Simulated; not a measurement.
# Li3Fe3P: from a guess to a relaxed structure

Where does this trial cell of Li3Fe3P go when cell and atoms are let free?

Program: an electronic-structure code. Level of theory: DFT PBE, scalar-relativistic, plane waves, PAW. These are calculated values, not measurements.

2 further runs of the same task are left out: 1 that didn't finish, 1 set aside as unsound or not needed.

## Step 1: Starting point

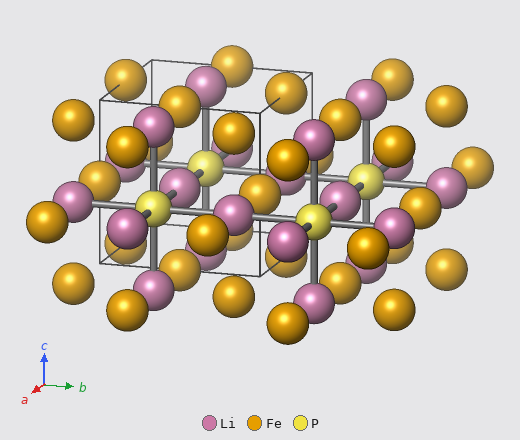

The starting structure, seen slightly off an axis (lithium pink, iron amber, phosphorus yellow). 2×2×1 cells are drawn. Atoms on the faces are drawn again on the opposite ones.

As a file:

```cif
data_structure
_symmetry_space_group_name_H-M 'P 1'
_symmetry_Int_Tables_number 1
_cell_length_a 4.4653
_cell_length_b 4.4653
_cell_length_c 4.4653
_cell_angle_alpha 90.000
_cell_angle_beta 90.000
_cell_angle_gamma 90.000
_cell_volume 89.03
loop_
_atom_site_label
_atom_site_type_symbol
_atom_site_fract_x
_atom_site_fract_y
_atom_site_fract_z
_atom_site_occupancy
Li1 Li 0.50000 0.50000 0.00000 1
Li2 Li 0.00000 0.50000 0.50000 1
Li3 Li 0.50000 0.00000 0.50000 1
Fe1 Fe 0.50000 0.00000 0.00000 1
Fe2 Fe 0.00000 0.50000 0.00000 1
Fe3 Fe 0.00000 0.00000 0.50000 1
P1 P 0.50000 0.50000 0.50000 1
```

A structure generator made this guess: species swapped into a database cell of Ce3GaBr3 (Pm-3m, No. 221), with Li on the Ce sites, P on the Ga sites and Fe on the Br sites. Its size is a rough estimate.

## Step 2: A first look at the guess

Input file input.yaml:

```yaml
crystal:
  lattice:
    - [4.46528431, 0.0, 0.0]
    - [0.0, 4.46528431, 0.0]
    - [0.0, 0.0, 4.46528431]
  atoms:
    - { symbol: Li, position: [0.5, 0.5, 0.0] }
    - { symbol: Li, position: [0.0, 0.5, 0.5] }
    - { symbol: Li, position: [0.5, 0.0, 0.5] }
    - { symbol: Fe, position: [0.5, 0.0, 0.0], spin: 4.0 }
    - { symbol: Fe, position: [0.0, 0.5, 0.0], spin: 4.0 }
    - { symbol: Fe, position: [0.0, 0.0, 0.5], spin: 4.0 }
    - { symbol: P, position: [0.5, 0.5, 0.5] }
basis:
  ecutwfc: 420
kpoints:
  mp_grid: { grid: [4, 4, 4] }
hamiltonian:
  xc: pbe
scf:
  occupations: { method: gaussian, width: 0.1 }
  lower_state_search: "off"
output:
  forces: true
  stress: true
  eigenvalues: true
  populations: true
magnetization:
  spin_polarized: true
```

Started as:

```
$ dft run input.yaml --threads 1 --pin off --max-ram 2048MiB --backend cpu --events-out ev --progress --plain --runs-dir out
```

The log of the run (excerpt; [...] marks lines left out):

```text
[...]
SCF converged after 11 iterations
Magnetization: 8.0963 μB (35.0482 up, 26.9518 down)
Absolute magnetization: 8.6951 μB (∫|ρ↑−ρ↓|, with the PAW one-centre terms)
Spin contamination: 0.2901 ħ² per cell (⟨S²⟩ above its minimum at these occupations)
[...]
Free energy (F): -14804.493753 eV
[...]
E sigma→0 (E₀):  -14804.475865 eV
Entropy (-TS):   -0.035775 eV (-5.111 meV/atom)
Fermi energy:    10.090650 eV
[...]
--- Forces (eV/Å), atoms counted from 1 ---
  atom   1  Li    -0.00000000    -0.00000000    -0.00000000
  atom   2  Li     0.00000000     0.00000000    -0.00000000
  atom   3  Li     0.00000000    -0.00000000     0.00000000
  atom   4  Fe    -0.00000000    -0.00000000     0.00000000
  atom   5  Fe     0.00000000     0.00000000     0.00000000
  atom   6  Fe     0.00000000     0.00000000     0.00000000
  atom   7  P      0.00000000    -0.00000000     0.00000000
[...]
--- Stress (GPa, compression-positive) ---
        5.658380      -0.000000       0.000000
        0.000000       5.658380       0.000000
        0.000000       0.000000       5.658380
  P = ⅓ Tr σ = 5.6584 GPa (56.584 kbar)
--- Band table (eV; the first three rows and the last of 20) ---
[...]
--- Löwdin populations: 7 sites ---
  site symbol       q [e]    m [muB]
     0     Li      2.4516     0.0038
     1     Li      2.4516     0.0038
     2     Li      2.4516     0.0038
     3     Fe     15.8337     2.7334
     4     Fe     15.8337     2.7334
     5     Fe     15.8337     2.7334
     6      P      6.0174     0.2234
  spilling = 0.018172 (of n_electrons = 62.000000)
```

It took 5.8 s on 1 thread of Intel Xeon Platinum 8488C (Sapphire Rapids), shared host; peak memory 0.43 GiB.

By site:

```tsv
atom	moment in the atom's sphere (μB)	Löwdin electrons
Li1	-0.02	2.45
Li2	-0.02	2.45
Li3	-0.02	2.45
Fe4	2.60	15.83
Fe5	2.60	15.83
Fe6	2.60	15.83
P7	0.10	6.02
```

The Löwdin counts miss 1.13 of the 62 electrons, which the atomic orbitals do not span, so they are no charges.

Read-out: pressure 5.7 GPa, largest force 0.00 eV/Å, gap on this mesh none (metal). A guess like this is first relaxed loosely on the coarse mesh.

## Step 3: A loose first relaxation

Edit input.yaml of step 2 so:

```diff
@@ -29 +29,6 @@
   spin_polarized: true
+relax:
+  adjacent_minimum: "off"
+  f_tol: 0.04
+  max_steps: 70
+  cell: { stress_tol: 0.4 }
```

Started as:

```
$ dft run input.yaml --threads 1 --pin off --max-ram 2048MiB --backend cpu --events-out ev --progress --plain --runs-dir out
```

The log of the run:

```text
Warning: RAYON_NUM_THREADS=1 ignored (pool sized by the plan → 1); use --threads N
Engine: dft, x86_64-unknown-linux-gnu
Pseudopotentials: kind: paw
Pseudopotential: Li, paw, valence charge 3, recommended cutoff 420 eV (normal), Li.paw
Pseudopotential: Fe, paw, valence charge 16, recommended cutoff 420 eV (normal), Fe.paw
Pseudopotential: P, paw, valence charge 5, recommended cutoff 420 eV (normal), P.paw
Functional definition: PBE
  parameter kappa = 0.804
  parameter beta = 0.06672455060314922
  exchange = pbe_x(kappa = kappa, mu = beta*pi^2/3)
  correlation = pbe_c(beta = beta)
Crystal: 7 atoms, lattice volume = 89.032 Å³
Basis set: ecut = 420 eV, 1743 PW (Γ), exchange–correlation on 60×60×60 points (8 copies of the dense FFT grid, shifted against one another)
Bands: 45, of which v1, the nominal top of the filled ones, is band 31 counted from 1 (30 counted from 0)
Symmetry: 48 space group operations
Space group: Pm-3m (ITA 221), of the structure as read, at distance tolerance 4.5e-5 Å
Magnetic group: BNS 221.92 (UNI 1594), of the structure as read, at distance tolerance 4.5e-5 Å
k-points: 10 of 64
Non-local potential: Li, projectors of the file, l = 0: 3, l = 1: 2, l = 2: 1
Non-local potential: Fe, projectors of the file, l = 0: 3, l = 1: 2, l = 2: 3, l = 3: 1
Non-local potential: P, projectors of the file, l = 0: 2, l = 1: 2, l = 2: 2
PAW form: soft (Blöchl's): semilocal exchange-correlation on the pseudo side does not see the compensation charge
PAW one-centre angular grid: Li, 110 points (default); XC on 64 Gauss nodes
PAW one-centre angular grid: Fe, 590 points (default); XC on 64 Gauss nodes
PAW one-centre angular grid: P, 110 points (default); XC on 64 Gauss nodes
Initial density: superposition of atomic densities (chi_scale 0.1, normalization cell, long waves kept (reshape's long-wave potential 0.01 eV rms))
Starting moments: Σ|m| = 12 μB on 3 of 7 sites
Initial wavefunctions: pseudopotential atomic-orbital guess
Functional: x = pbe(κ = 0.804, μ = 0.2195149727645171), c = pbe(β = 0.06672455060314922)
SCF iter   1: F=—  HF=-14804.331026 eV  |F-HF|=—  |Δ(HF+E_count)|=         —  Δρ=8.38e-2 (↑3.70e-2 ↓8.38e-2)  dr2=2.49e0  dr2_m=2.72e0  M=8.655 μB ∫|m|=9.027 μB  β_m=0.30  ethr=3.10e-3  ⟨swp⟩=8.4  Hψ=3885  notcnv=0  defer=3
Mixer restart at iter 1: flushing history
preconditioner: auto → Kerker (q_TF=auto, 2.569 Å⁻¹)  [metal: Δε(μ)=0.007 eV  Ē_g=6.869 eV  σ=0.100 eV  W_gap=0.04  n_scr=26 (ndim 8)  ℏωp=22.3 eV  f_vac=0.000  D(μ)=8.04/eV (n_scr^D=92)]
spin=Collinear: Kerker preconditioning applied to the charge; magnetization (m = ρ↑ − ρ↓) channel mixes plain (no charge-response kernel on spin).
spin-set hold released at iteration 1 (the charge has settled, or the pull on large starting moments outlasts its swing): the magnetisation degrees of freedom join the quasi-Newton model from the next iteration; the mixer history was flushed
SCF iter   2: F=—  HF=-14804.174853 eV  |F-HF|=—  |Δ(HF+E_count)|=   1.56e-1  Δρ=4.26e-2 (↑3.89e-2 ↓4.26e-2)  dr2=5.03e-1  dr2_m=1.16e0  M=8.897 μB ∫|m|=9.291 μB  β_m=0.46  ethr=3.10e-3  ⟨swp⟩=2.2  Hψ=1394  notcnv=0  defer=86
SCF iter   3: F=—  HF=-14804.468560 eV  |F-HF|=—  |Δ(HF+E_count)|=   2.94e-1  Δρ=3.95e-2 (↑1.24e-2 ↓3.95e-2)  dr2=7.70e-1  dr2_m=4.88e-1  M=8.429 μB ∫|m|=8.919 μB  β_m=0.54  ethr=8.11e-4  ⟨swp⟩=2.5  Hψ=1412  notcnv=0  defer=86
SCF iter   4: F=—  HF=-14804.495034 eV  |F-HF|=—  |Δ(HF+E_count)|=   2.65e-2  Δρ=4.70e-3 (↑4.70e-3 ↓4.13e-3)  dr2=2.54e-2  dr2_m=1.33e-2  M=8.257 μB ∫|m|=8.835 μB  β_m=0.65  ethr=8.11e-4  ⟨swp⟩=2.5  Hψ=1512  notcnv=0  defer=83
SCF iter   5: F=—  HF=-14804.493424 eV  |F-HF|=—  |Δ(HF+E_count)|=   1.61e-3  Δρ=2.33e-3 (↑1.20e-3 ↓2.33e-3)  dr2=4.47e-3  dr2_m=1.73e-3  M=8.127 μB ∫|m|=8.733 μB  β_m=0.82  ethr=4.09e-5  ⟨swp⟩=2.0  Hψ=1136  notcnv=0  defer=83
SCF iter   6: F=—  HF=-14804.493566 eV  |F-HF|=—  |Δ(HF+E_count)|=   1.42e-4  Δρ=4.64e-4 (↑3.40e-4 ↓4.64e-4)  dr2=2.26e-4  dr2_m=6.98e-5  M=8.090 μB ∫|m|=8.694 μB  β_m=0.89  ethr=7.21e-6  ⟨swp⟩=2.0  Hψ=1077  notcnv=0  defer=83
SCF iter   7: F=—  HF=-14804.493675 eV  |F-HF|=—  |Δ(HF+E_count)|=   1.09e-4  Δρ=2.01e-4 (↑1.44e-4 ↓2.01e-4)  dr2=1.15e-4  dr2_m=2.17e-6  M=8.099 μB ∫|m|=8.698 μB  β_m=0.95  ethr=3.65e-7  ⟨swp⟩=2.2  Hψ=1143  notcnv=0  defer=83
SCF iter   8: F=—  HF=-14804.493668 eV  |F-HF|=—  |Δ(HF+E_count)|=   6.83e-6  Δρ=1.15e-4 (↑7.72e-5 ↓1.15e-4)  dr2=2.49e-5  dr2_m=5.35e-7  M=8.095 μB ∫|m|=8.694 μB  β_m=0.97  ethr=1.85e-7  ⟨swp⟩=2.0  Hψ=1087  notcnv=0  defer=83
SCF iter   9: F=—  HF=-14804.493753 eV  |F-HF|=—  |Δ(HF+E_count)|=   8.42e-5  Δρ=2.18e-5 (↑2.18e-5 ↓1.96e-5)  dr2=1.55e-7  dr2_m=3.19e-7  M=8.095 μB ∫|m|=8.695 μB  β_m=0.91  ethr=4.01e-8  ⟨swp⟩=2.1  Hψ=1062  notcnv=0  defer=83
SCF iter  10: F=—  HF=-14804.493753 eV  |F-HF|=—  |Δ(HF+E_count)|=   1.45e-7  Δρ=2.78e-5 (↑6.17e-6 ↓2.78e-5)  dr2=6.18e-7  dr2_m=1.88e-7  M=8.096 μB ∫|m|=8.695 μB  β_m=0.91  ethr=1.61e-10  ⟨swp⟩=11.5  Hψ=4426  notcnv=0
iter 11 did not close the SCF: its close was put off until two iterations running show no level that it waits for move by more than its bar (scf_convergence_deferred on its scf_iter line)
SCF iter  11: F=-14804.493753 eV  HF=-14804.493753 eV  |F-HF|=1.18e-8  |Δ(HF+E_count)|=   2.55e-8  Δρ=5.11e-6 (↑1.76e-6 ↓5.11e-6)  dr2=1.67e-8  dr2_m=8.38e-9  M=8.096 μB ∫|m|=8.695 μB  β_m=0.96  ethr=1.61e-10  ⟨swp⟩=2.1  Hψ=2609  notcnv=0
SCF iter  12: F=-14804.493753 eV  HF=-14804.493753 eV  |F-HF|=6.18e-11  |Δ(HF+E_count)|=   2.07e-9  Δρ=3.59e-7 (↑3.42e-7 ↓3.59e-7)  dr2=6.93e-11  dr2_m=7.76e-11  M=8.096 μB ∫|m|=8.695 μB  ethr=2.70e-11  ⟨swp⟩=1.9  Hψ=2179  notcnv=0
SCF 1 converged in 12 iterations: F = -14804.493753 eV  dr2 = 6.93e-11
relax step   1: F+E_penalty+E_count = -14804.49375266 eV  Δ(F+E_penalty+E_count) = +0.000e0 eV  max|allowed force component| = 3.361e-29 eV/Å  Δτ_max = 0.0000 Å  P = +5.659 GPa  Ω = 89.032 Å³  (12 SCF iters, dr2 threshold 1.00e-7 eV, accepted)
[... 21 lines left out ...]
relax step   2: F+E_penalty+E_count = -14804.59223715 eV  Δ(F+E_penalty+E_count) = -9.848e-2 eV  max|allowed force component| = 1.483e-29 eV/Å  Δτ_max = 0.0000 Å  P = +4.093 GPa  Ω = 92.323 Å³  energy of the carried Pulay correction = -8.631e-4 eV  (10 SCF iters, dr2 threshold 7.00e-7 eV, accepted)
[... 14 lines left out ...]
relax step   3: F+E_penalty+E_count = -14804.68623438 eV  Δ(F+E_penalty+E_count) = -9.400e-2 eV  max|allowed force component| = 1.073e-29 eV/Å  Δτ_max = 0.0000 Å  P = -0.747 GPa  Ω = 102.184 Å³  energy of the carried Pulay correction = -3.273e-3 eV  (8 SCF iters, dr2 threshold 7.00e-7 eV, accepted)
[... 12 lines left out ...]
relax step   4: F+E_penalty+E_count = -14804.69094072 eV  Δ(F+E_penalty+E_count) = -4.706e-3 eV  max|allowed force component| = 1.647e-29 eV/Å  Δτ_max = 0.0000 Å  P = -0.076 GPa  Ω = 100.528 Å³  energy of the carried Pulay correction = -2.885e-3 eV  (6 SCF iters, dr2 threshold 7.00e-7 eV, accepted)
[... 16 lines left out ...]
relax step   5: F+E_penalty+E_count = -14804.69651604 eV  Δ(F+E_penalty+E_count) = -5.575e-3 eV  max|allowed force component| = 1.438e-29 eV/Å  Δτ_max = 0.0000 Å  P = +0.056 GPa  Ω = 100.528 Å³  stress off target by 5.57e-2 GPa  SCF on the basis re-selected at this cell (its energy is not comparable with the rows above)  (10 SCF iters)
basis re-selected at this cell: Δ(F+E_penalty+E_count) = -5.575e-3 eV, ΔP = +0.132 GPa vs the last step (what re-selecting the basis moved, of the pressure what is left beyond the Pulay correction that the steps carried, after the strain that the cell walked since its last selection, with what the two solves' SCF thresholds leave and, on support functions, any second-order correction that the steps lacked; it is no measure of the basis error at this ecutwfc). The dense FFT grid was sized anew with the basis: this SCF ran on 32×32×32 points, the steps before it on 30×30×30, so part of this shift can come from that change (see relax.cell in the input reference). This SCF's stress stands 5.57e-2 GPa from its target on what of the cell is left free (relax.cell.stress_tol is 4.00e-1 GPa) and its largest allowed force component is 1.44e-29 eV/Å (relax.f_tol is 4.00e-2 eV/Å): within both
SCF converged after 10 iterations
Magnetization: 8.8748 μB (35.4374 up, 26.5626 down)
Absolute magnetization: 9.3235 μB (∫|ρ↑−ρ↓|, with the PAW one-centre terms)
Spin contamination: 0.3086 ħ² per cell (⟨S²⟩ above its minimum at these occupations)
Per-site moments (μB) at R_I (Å): [(-0.015184869484090245, 0.9590090334059478), (-0.015184869484091312, 0.9590090334059478), (-0.015184869484091888, 0.9590090334059478), (2.8247442129086306, 0.9590090334059478), (2.82474421290863, 0.9590090334059478), (2.8247442129086284, 0.9590090334059478), (0.09419015745299979, 0.9590090334059478)]
Free energy (F): -14804.696516 eV
Harris-Foulkes:  -14804.696516 eV  (|F-HF|=1.49e-10)
Internal energy: -14804.673924 eV  (E = F + TS)
E sigma→0 (E₀):  -14804.685220 eV
Entropy (-TS):   -0.022592 eV (-3.227 meV/atom)
Fermi energy:    8.572333 eV
--- Per-component energies (eV) ---
  E_band       = -1309.160125
  E_kinetic    = 1176.095845
  E_local      = -9388.524877  (includes V_loc(G=0)·N_el)
  E_nonlocal   = 622.673831
  E_hartree    = 3899.195414
  E_xc         = -436.671280
  E_vxc        = -543.079535  (∫ρ·V_xc dr)
  E_paw        = -4751.193856  (= ΣΔE_a)
  E_vpaw       = -974.719254  (= ΣTr[D̂ρ^β])
  E_aug_tail   = 0.003062  (compensation charges beyond the density's cutoff)
  E_ewald      = -5926.252063
  E_smearing   = -0.022592  (= −TS)
  E_closure    = -0.000000  (closes the sum)
  Σ components = -14804.696516   (vs F -14804.696516, Δ=0.00e0)
--- Forces (eV/Å), atoms counted from 1 ---
  atom   1  Li     0.00000000    -0.00000000     0.00000000
  atom   2  Li    -0.00000000     0.00000000     0.00000000
  atom   3  Li    -0.00000000     0.00000000    -0.00000000
  atom   4  Fe    -0.00000000    -0.00000000    -0.00000000
  atom   5  Fe    -0.00000000     0.00000000    -0.00000000
  atom   6  Fe     0.00000000     0.00000000     0.00000000
  atom   7  P      0.00000000     0.00000000    -0.00000000
  max |Σ_I F_I| component: 1.72e-29 eV/Å
--- Stress (GPa, compression-positive) ---
        0.055730      -0.000000       0.000000
       -0.000000       0.055730      -0.000000
        0.000000      -0.000000       0.055730
  P = ⅓ Tr σ = 0.0557 GPa (0.557 kbar)
--- Band table (eV; the first three rows and the last of 20) ---
  k-point 0 ↑: bands = ["-80.0173", "-80.0157", "-80.0157", "-46.4043", "-46.4043", "-46.4043", "-45.9376", "-45.9376", "-45.9376", "-45.9361", "-45.9361", "-45.9361", "-36.9605", "-36.9493", "-36.9493", "-1.9546", "4.4406", "5.0926", "5.0926", "5.0926", "5.3995", "5.3995", "5.3995", "5.8115", "5.8115", "5.8604", "5.9626", "5.9626", "5.9626", "6.2522", "6.2522", "6.6695", "6.6695", "6.6695", "6.9721", "10.8670", "10.8670", "11.3201", "11.3201", "11.3201", "13.0256", "13.0256", "13.0256", "15.9909", "15.9909"]
[... 3 lines left out ...]
--- Relaxed structure (4 steps of the walk, 4 accepted, 1 SCFs on fresh bases) ---
  F+E_penalty+E_count = -14804.69651604 eV   max|allowed force component| = 1.438e-29 eV/Å   (the final SCF, on the basis selected at the relaxed cell)
  cell:  # Å, volume = 100.5278 Å³
    - [4.649740768028837, -2.166796573499728e-33, 1.0271626370065257e-33]
    - [-1.653215254996465e-33, 4.649740768028838, 0.0]
    - [1.6691392851356043e-33, 0.0, 4.649740768028837]
  atoms:
    - { symbol: Li, position: [0.5, 0.5, 2.32664491293633e-37] }
    - { symbol: Li, position: [4.171915015996575e-37, 0.5, 0.5] }
    - { symbol: Li, position: [0.5, -2.2664730623519428e-37, 0.5] }
    - { symbol: Fe, position: [0.5, 1.703866253065689e-36, -1.0429787531961384e-37] }
    - { symbol: Fe, position: [6.418330793591274e-37, 0.5, -2.166186642171007e-37] }
    - { symbol: Fe, position: [2.2143241243123467e-36, 1.90544195246811e-38, 0.5] }
    - { symbol: P, position: [0.5, 0.5, 0.5] }
--- Löwdin populations: 7 sites ---
  site symbol       q [e]    m [muB]
     0     Li      2.4842     0.0049
     1     Li      2.4842     0.0049
     2     Li      2.4842     0.0049
     3     Fe     15.8092     2.9890
     4     Fe     15.8092     2.9890
     5     Fe     15.8092     2.9890
     6      P      6.0231     0.1790
  spilling = 0.017687 (of n_electrons = 62.000000)
```

Run time: 35 s. Hardware: 1 thread of Intel Xeon Platinum 8488C (Sapphire Rapids), shared host; peak memory 0.48 GiB.

The steps of the relaxation:

| step | energy from step 1 (eV/cell) | largest force component (eV/Å) | pressure (GPa) | volume (Å³) |
| --- | --- | --- | --- | --- |
| 1 | 0.0000 | 0.0000 | 5.66 | 89.03 |
| 2 | -0.0985 | 0.0000 | 4.09 | 92.32 |
| 3 | -0.1925 | 0.0000 | -0.75 | 102.18 |
| 4 | -0.1972 | 0.0000 | -0.08 | 100.53 |
| 5 | -0.2028 | 0.0000 | 0.06 | 100.53 |

Step 1 is the start. Step 5 repeats the geometry before it on a plane-wave basis chosen anew for that cell, so its energy need not be comparable with the rows above.

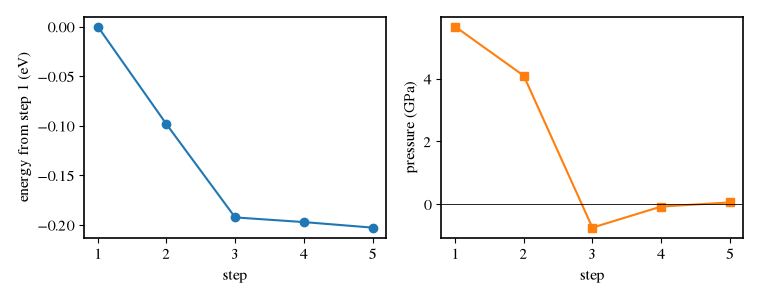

Energy and pressure along the relaxation.

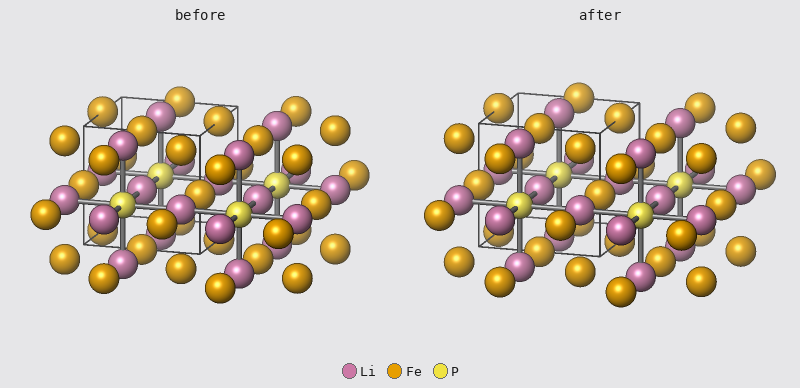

The structure before (left) and after (right) the relaxation, drawn at the same scale.

|  | before | after | change |
| --- | --- | --- | --- |
| a (Å) | 4.465 | 4.650 | +4.1 % |
| b (Å) | 4.465 | 4.650 | +4.1 % |
| c (Å) | 4.465 | 4.650 | +4.1 % |
| volume (Å³/atom) | 12.72 | 14.36 | +12.9 % |
| shortest distance (Å) | 2.233 | 2.325 | +4.1 % |
| space group (0.01 Å) | Pm-3m | Pm-3m | same |

Forces and stress were held to the start's 48 operations: a distortion of lower symmetry was not tested.

Site by site:

```tsv
atom	moment in the atom's sphere (μB)	Löwdin electrons
Li1	-0.02	2.48
Li2	-0.02	2.48
Li3	-0.02	2.48
Fe4	2.82	15.81
Fe5	2.82	15.81
Fe6	2.82	15.81
P7	0.09	6.02
```

The Löwdin counts miss 1.10 of the 62 electrons, which the atomic orbitals do not span, so they are no charges.

(Continued in part 2 of 2.)
